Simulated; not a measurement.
**Pm⁺ in [Kr] 4d10 4f6 5s2 5p5 6s1: an all-electron calculation**

What are the levels of the promethium ion Pm+, how large are its shells, and how does its energy divide?

The numbers are computed with a radial shooting solver on a logarithmic mesh, Libxc functionals (non-relativistic Kohn-Sham, BLYP, spin-polarised, spherical densities, point nucleus; open shells are filled with parallel spins first), except any that are marked as measured or tabulated.

## Step 1: What is computed

| Item | Value |
| --- | --- |
| element | promethium (Z = 61) |
| charge | +1 |
| electrons | 60 |
| configuration | [Kr] 4d10 4f6 5s2 5p5 6s1 |

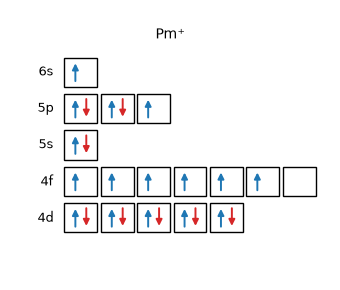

Outer shells as boxes.

In the logs a row gives level, spin channel, occupation and eigenvalue; Etot, Ekin, Encl (electron-nucleus), Eh (Hartree) and Exc are energies, all in hartree; err is the last residual, it the number of iterations.

## Step 2: Self-consistent calculation

Input:

```text
Z 61
configuration [Kr] 4d10 4f6 5s2 5p5 6s1
relativity non-relativistic
functional b88,lyp
spin polarised
nucleus point
```

Standard output:

```text
1s      1   1.0000       -1564.67849864
2s      1   1.0000        -246.22200390
2p      1   3.0000        -233.62202532
3s      1   1.0000         -53.51757662
3p      1   3.0000         -47.98184029
3d      1   5.0000         -37.66238326
4s      1   1.0000         -10.55550304
4p      1   3.0000          -8.44586928
4d      1   5.0000          -4.71860188
4f      1   6.0000          -0.34704127
5s      1   1.0000          -1.58162317
5p      1   3.0000          -1.02984099
6s      1   1.0000          -0.29903228
1s      2   1.0000       -1564.67614339
2s      2   1.0000        -246.21919095
2p      2   3.0000        -233.61923086
3s      2   1.0000         -53.44253695
3p      2   3.0000         -47.91263451
3d      2   5.0000         -37.61138241
4s      2   1.0000         -10.38844362
4p      2   3.0000          -8.27888453
4d      2   5.0000          -4.55183166
4f      2   0.0000          -0.19828389
5s      2   1.0000          -1.46770329
5p      2   2.0000          -0.93309582
6s      2   0.0000          -0.26660810
Etot -9657.784987024752
Ekin 9655.162467712726
Encl -22894.259895662588
Eh 3802.831504065738
Exc -221.51906314062757
err 4.588262846828047e-09
it 15
```

## Step 3: Radial structure

Sizes of the orbitals, from the radial functions (bohr):

```csv
level,occupation,energy (eV),<r>,outermost maximum (interpolated),90 % within,nodes
1s up,1,-42577,0.02488,0.0165,0.0442,0
1s down,1,-42577,0.02488,0.0165,0.0442,0
2s up,1,-6700.0,0.1062,0.0905,0.163,1
2s down,1,-6700.0,0.1062,0.0905,0.163,1
2p up,3,-6357.2,0.09016,0.0705,0.146,0
2p down,3,-6357.1,0.09016,0.0705,0.146,0
3s up,1,-1456.3,0.2761,0.254,0.404,2
3s down,1,-1454.2,0.2759,0.253,0.403,2
3p up,3,-1305.7,0.2659,0.241,0.397,1
3p down,3,-1303.8,0.2656,0.240,0.396,1
3d up,5,-1024.8,0.2371,0.193,0.369,0
3d down,5,-1023.5,0.2368,0.193,0.369,0
4s up,1,-287.23,0.6273,0.583,0.901,3
4s down,1,-282.68,0.6272,0.582,0.901,3
4p up,3,-229.82,0.6448,0.590,0.938,2
4p down,3,-225.28,0.6447,0.590,0.938,2
4d up,5,-128.40,0.6914,0.604,1.04,1
4d down,5,-123.86,0.6917,0.604,1.04,1
5s up,1,-43.038,1.534,1.37,2.21,4
5s down,1,-39.938,1.560,1.38,2.26,4
5p up,3,-28.023,1.738,1.51,2.55,3
5p down,2,-25.391,1.783,1.53,2.63,3
4f up,6,-9.443,1.037,0.631,1.83,0
6s up,1,-8.137,4.103,3.66,5.91,5
4f down,0,-5.396,1.146,0.633,2.11,0
```

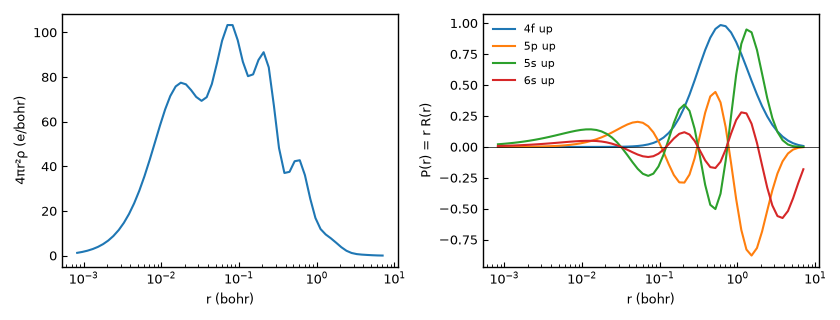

Radial density (left) and radial functions of outer levels (right).

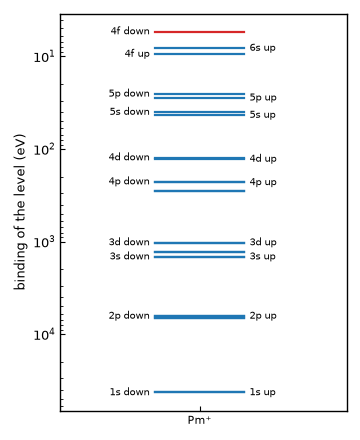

Level scheme on a logarithmic scale; filled levels blue, empty ones red.

Slater integrals of the outer shells (eV):

```csv
integral,shells,value
F0,"6s, 6s",5.971
F0,"6s, 4f",7.727
G3,"6s, 4f",0.332
F0,"6s, 5p",7.398
G1,"6s, 5p",0.551
F0,"6s, 5s",7.494
G0,"6s, 5s",0.327
F0,"4f, 4f",24.939
F2,"4f, 4f",11.357
F4,"4f, 4f",7.033
```

X-ray form factor f at sin θ/λ (1/Å): 0.05: 58.94, 0.15: 53.09, 0.25: 46.33, 0.4: 37.67, 0.6: 29.37, 1: 19.48, 1.5: 14.21.

## Step 4: Summary of results

```
                        quantity                   value
                    total energy      -9657.7850 hartree
exchange-correlation share of it                  2.29 %
                            −T/E                  0.9997
          highest occupied level        6s up, -8.137 eV
    most extended occupied level  6s up, <r> = 4.10 bohr
 radius at density 0.001 e/bohr³               4.64 bohr
    maxima of the radial density                       4
```

The radial density shows 4 maxima for 6 occupied principal shells; where shells overlap, one shows as a shoulder or not at all. The ratio −T/E is 0.9997; for a non-relativistic Coulomb system it is 1 up to the kinetic part of correlation. This is not the tabulated ground configuration, so its levels and sizes aren't those of the ground state, and no measured value stands beside it.

Timing: the run behind this needed 0.3 s (wall time) on one thread (processor not recorded).
